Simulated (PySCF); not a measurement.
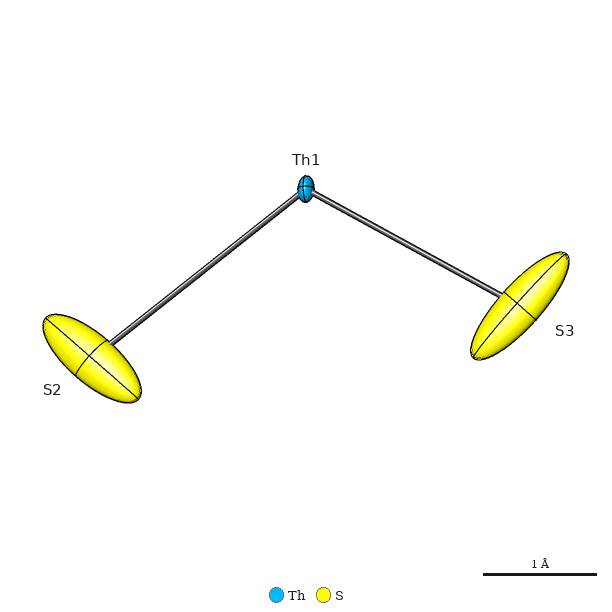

Displacement ellipsoids at the 50 % level, enlarged 3 times, from the internal vibrations of the free molecule (harmonic, no overall translation or rotation; no half-axis is drawn under 0.075 Å). The species is neutral and a spin singlet. Vibrations computed with RKS-based B3LYP, Th Stuttgart RSC 1997 with ECP60, S def2-SVP; scalar-relativistic core potentials; density fitting (PySCF 2.14.0). Temperature: 600 K.

> Which atom has the largest mean-square displacement?

S2, S3, with U_eq = 0.0065 Å².

List U_eq and the three principal root-mean-square amplitudes for each kind of atom.

```
  atom  U_eq (Å²)   rms amplitudes (Å)
   Th1    0.00026  0.000, 0.007, 0.027
S2, S3     0.0065  0.000, 0.046, 0.132
```

The search tried a few shapes and spins; others may lie lower.

Time and hardware: the PySCF run behind this (3 atoms in its input) took 30 s on 4 threads (processor not recorded).
